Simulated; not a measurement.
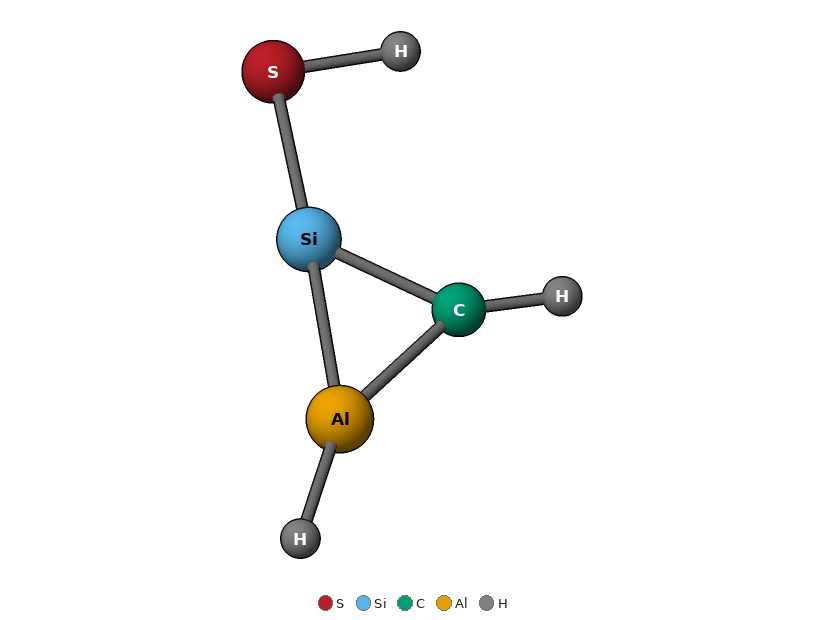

The computed structure is the end point of a PBE0-D4/def2-TZVP optimisation. No frequency run is at hand to confirm it as a minimum. Properties computed with RKS PBE0-D4/def2-TZVPP.

Q: What is the dispersion correction?

A: −16.3 kJ/mol.

Q: Give the HOMO–LUMO gap at this level.

A: 5.68 eV.

Q: What is the HOMO energy (Kohn–Sham orbital)?

A: −6.82 eV.

The PBE0-D4/def2-TZVPP run behind this (7 atoms in its input) needed 4 s (wall time) on 2 threads of Arm Neoverse V1. The host was shared with other jobs. The program was a development build.
